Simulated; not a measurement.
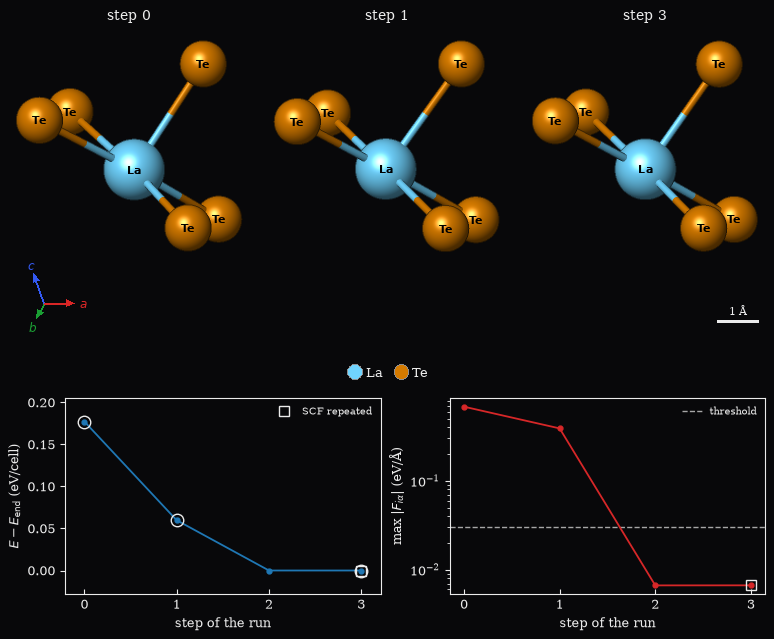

Frames of a relaxation of a defect cell of composition La16Te15, marked on the history of the run. Style: ball-and-stick. Shown: the atoms within 4.2 Å of the atom that moves most (axes of the cell of the calculation), from a free direction.

Atoms near the defect were shaken at random by about 0.05 Å in each direction, so part of the fall in energy undoes that.

The calculation used DFT PBEsol, scalar-relativistic, plane waves, PAW. (plane-wave cutoff 420 eV; k-point mesh 3 × 3 × 3; occupations gaussian; smearing width 0.05 eV; no spin polarisation; atoms relaxed in a fixed cell; force threshold 0.03 eV/Å; at most 40 steps)

**What happens along the run?**

A La atom moves most: 0.14 Å along [−2 2 1]. Largest moves by element: La 0.14 Å, Te 0.01 Å. The lattice vectors keep their values. Near-neighbour distances that change, for instance: La–Te 3.318 → 3.190 Å, La–Te 3.078 → 3.192 Å, La–Te 3.113 → 3.177 Å, La–Te 3.233 → 3.191 Å. Among the angles between lasting bonds that change: Te–La–Te 174.7° → 179.1°, Te–La–Te 93.8° → 90.5°, Te–La–Te 92.7° → 90.1°. After 2 accepted moves (3 points after the start) the energy has fallen by 0.177 eV per cell of the calculation. The largest force component goes from 0.68 to 0.0067 eV/Å. 1 step only repeated the SCF at the same geometry. The run took 8 min on 8 threads of Arm Neoverse V2 (shared host), peak memory 9.5 GiB. From step 0 to 1: a La atom moves most (0.19 Å), energy −0.117 eV per cell of the calculation. From step 1 to 3: a La atom moves most (0.05 Å), energy −59.8 meV per cell of the calculation.

```csv
step,"E − E(0), meV/atom","largest force component, eV/Å",note
0,0.00,0.6840,
1,-3.79,0.3897,
2,-5.72,0.0067,
3,-5.72,0.0067,"same geometry, SCF repeated"
```
